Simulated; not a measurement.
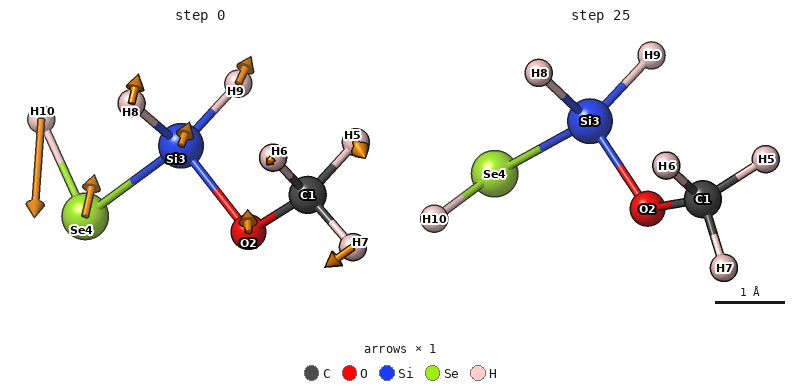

The structure of CH₆OSeSi (coarse preliminary run) before (left) and after (right) a relaxation, at one scale. The orange arrows give the displacements, at their true length.

The picture is a ball-and-stick view, seen from a free direction.

The start comes from a force field.

Computed with RKS PBE-D4/def2-SVP. Settings: force threshold 0.03 eV/Å; at most 200 steps.

Describe what moved and what it gained.

After 22 accepted moves (25 points after the start) the energy has fallen by 0.585 eV. Largest force component: 3.1 eV/Å at the start, 0.02 eV/Å at the end. The line search rejected the trial steps at points 14, 18, 23 of the run, counted from 0. The forces were under the threshold at step 17 (counted from 0), but the run went on from there. The largest move after the best rigid fit is that of H10, 1.73 Å. Largest moves by element: H 1.73 Å, Se 0.72 Å, Si 0.44 Å, O 0.42 Å, C 0.10 Å. Among the contacts that change: Se4–H10 1.588 → 1.485 Å, Si3–H8 1.414 → 1.508 Å, Si3–H9 1.415 → 1.506 Å, O2–Si3 1.752 → 1.680 Å. Among the angles between lasting bonds that change: C1–O2–Si3 109.1° → 122.5°, Se4–Si3–H9 109.9° → 104.2°, Si3–Se4–H10 87.6° → 92.4°. Among other motions, groups turn about Si3–Se4 by about 110°. The run took about 120 core-seconds on a shared host.

Hardware used: 4 threads of Arm Neoverse V1. The machine was shared with other jobs. The program was a development build.
